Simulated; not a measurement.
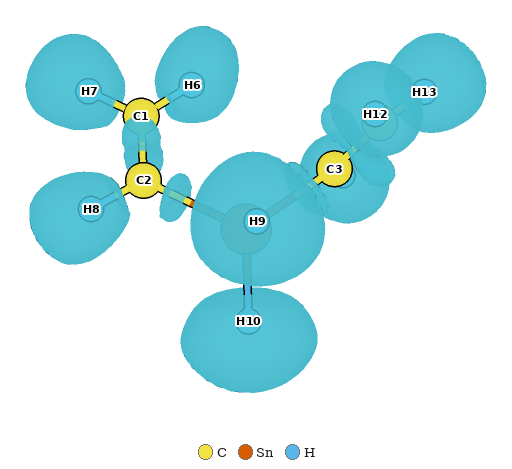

C4H8Sn (SMILES C=[CH][SnH2][CH]=C). Isosurface of the electron localisation function at 0.85 (cyan), seen at an oblique angle. Core shells and regions of very low density are left out.

Geometry: PBE0-D4/def2-SVP; core potentials replace the inner electrons of Sn.

Method: isolated molecule in a Gaussian basis; Kohn-Sham density functional theory, functional PBE0.

```yaml
atoms:
  - { symbol: C, position_ang: [-0.8932, -0.4927, -3.5742] }
  - { symbol: C, position_ang: [-1.2410, -1.7781, -3.4661] }
  - { symbol: C, position_ang: [0.9691, -1.9195, -0.8196] }
  - { symbol: C, position_ang: [0.7922, -1.4026, 0.3999] }
  - { symbol: Sn, position_ang: [-0.5498, -3.0079, -1.8573] }
  - { symbol: H, position_ang: [-0.2390, -0.0013, -2.8442] }
  - { symbol: H, position_ang: [-1.2488, 0.1361, -4.4000] }
  - { symbol: H, position_ang: [-1.8998, -2.2138, -4.2278] }
  - { symbol: H, position_ang: [-1.8200, -3.3389, -0.7490] }
  - { symbol: H, position_ang: [0.0664, -4.4858, -2.4787] }
  - { symbol: H, position_ang: [1.9342, -1.7662, -1.3191] }
  - { symbol: H, position_ang: [-0.1451, -1.5191, 0.9566] }
  - { symbol: H, position_ang: [1.5816, -0.8357, 0.9090] }
```

Question: Identify the bonds, lone pairs and shells in this picture.

Answer: At this value the surface marks out two regions between bonded C–C atoms (shared pairs), eight regions around hydrogen nuclei and two lobes of the valence shell of C pointing towards Sn (polar bonds).

Values along some short contacts:
C–C (1.34 Å): the ELF peaks at about 0.95 between the atoms: a short, multiple covalent bond. C–Sn (2.14 Å): the ELF peaks at about 0.95 in the valence shell of C, 0.7 Å from its nucleus, and drops to about 0.20 between the two atoms.

The run behind this (13 atoms in its input) took 4.8 s of wall time on 2 threads of Intel Xeon 6975P-C (Granite Rapids). Launch command: `dft run input.yaml --threads 2 --pin off --max-ram 5220MiB --events-out events.jsonl --progress --plain --runs-dir runs`. The host was shared with other jobs. The program was a development build.
